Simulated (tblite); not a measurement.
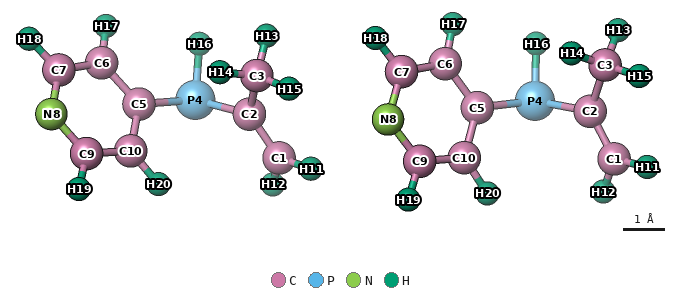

Two geometries of C8H10NP, drawn at one scale. One is the start of a relaxation, the other its converged end. Style: ball-and-stick. Shown face on.

All numbers below come from tblite, GFN2-xTB geometry optimisation, gas phase. 

### Which geometry has the lower energy?

The left one is the relaxed one. The largest move after the best rigid fit is that of H14, 0.56 Å. Largest moves by element: H 0.56 Å, C 0.37 Å, N 0.16 Å, P 0.05 Å. Near-neighbour distances that change, for instance: C7–N8 1.353 → 1.322 Å, C2–P4 1.865 → 1.838 Å, P4–H16 1.426 → 1.403 Å, C3–H15 1.110 → 1.088 Å. Bond angles that change, for instance: C5–P4–H16 97.2° → 94.0°, C2–P4–H16 98.0° → 95.7°, C7–N8–C9 115.8° → 117.9°. After 127 geometry steps the energy has fallen by 12.1 kJ/mol. Cost: 0.9 s on 1 thread of Arm Neoverse V2, with other jobs on the host.
